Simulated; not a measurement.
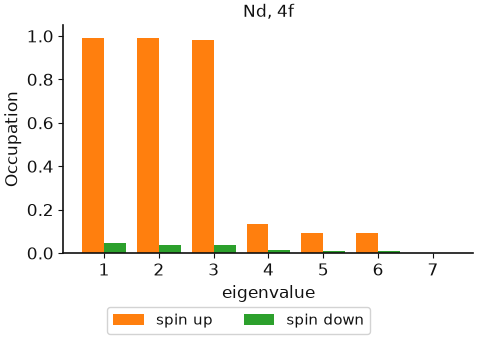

Eigenvalues of the local occupation matrix of the f shell (Löwdin-orthogonalised atomic projectors).

Structure: RbNdSe2, space group R-3m, 4 atoms in the cell, NaFeO2 type.

Method: DFT PBEsol, scalar-relativistic, plane waves, PAW, spin-polarised, 8×8×8 k mesh, Gaussian smearing of 0.05 eV.

> What configuration do these occupations show?

Counting eigenvalues over 0.6 as filled, Nd has 3 filled f states (f³), 3 up and 0 down; the eigenvalues sum to 3.4. The small eigenvalues come from mixing with neighbours' orbitals.

The run may have settled in a state above the lowest, so this need not be the ground state. Spin-orbit coupling is left out, which matters for Nd.

Time and hardware: the run behind this (4 atoms in its input, 3 SCF iterations) took 71 s of wall time on 4 threads (processor not recorded). The program was a development build.
